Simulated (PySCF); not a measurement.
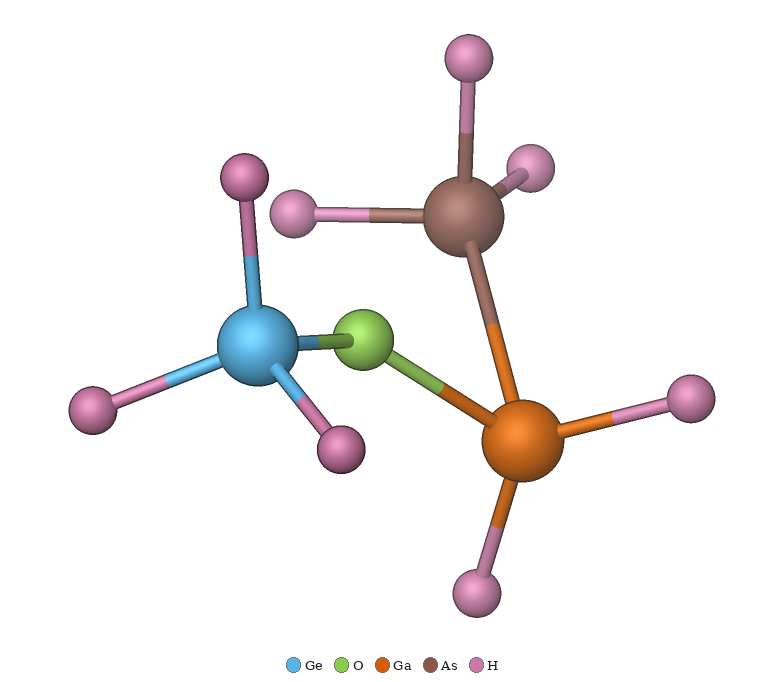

The picture shows a molecular structure as a ball-and-stick model. Every bond is drawn as one stick, whatever its order.

The geometry was computed by an optimisation with PBE0-D3(BJ)/def2-SVP. No frequency run is at hand to confirm it as a minimum.

Question: Give the formula.

Answer: AsGaGeH₈O, 12 atoms: 1 arsenic, 1 gallium, 1 germanium, 8 hydrogen and 1 oxygen.

Question: Count the bonded pairs by element.

Answer: 3 As–H, 3 Ge–H, 2 Ga–H, 1 As–Ga, 1 Ga–O, 1 Ge–O.

Question: What is its SMILES?

Answer: [GeH3][O][GaH2-][AsH3+]

Question: Give the symmetry (Schoenflies symbol).

Answer: C1.

Run time: the PBE0-D3(BJ)/def2-SVP geometry optimisation behind this (12 atoms in its input) took 2.6 min (wall time) on one thread of AMD EPYC 9R45, with a peak memory of 0.71 GiB. The host was shared with other jobs, which can slow a run.
